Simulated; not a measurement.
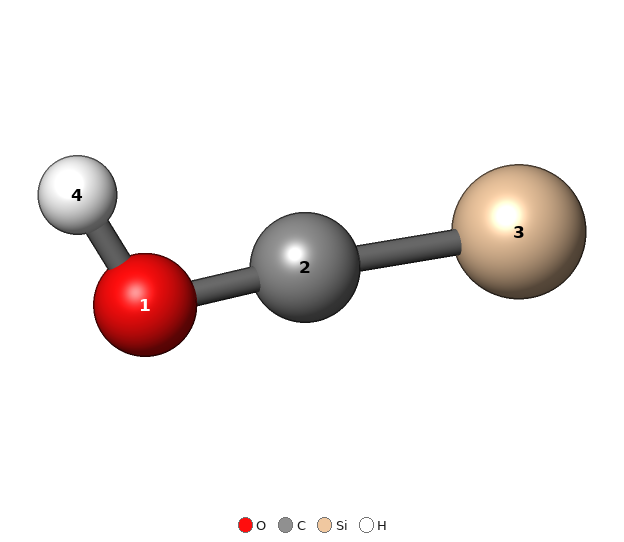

State: neutral, doublet. The computed structure is the end point of a PBE-D4/def2-SVP optimisation. No frequency run is at hand to confirm it as a minimum.

List the bonds and their lengths.

```
  bond  length (Å)
 O1–C2       1.300
 O1–H4       0.986
C2–Si3       1.718
```

Cost: the calculation behind this (4 atoms in its input) took 6.5 s of wall time on 2 threads of Arm Neoverse V2. The host was shared, so the time is rough. The program was a development build.
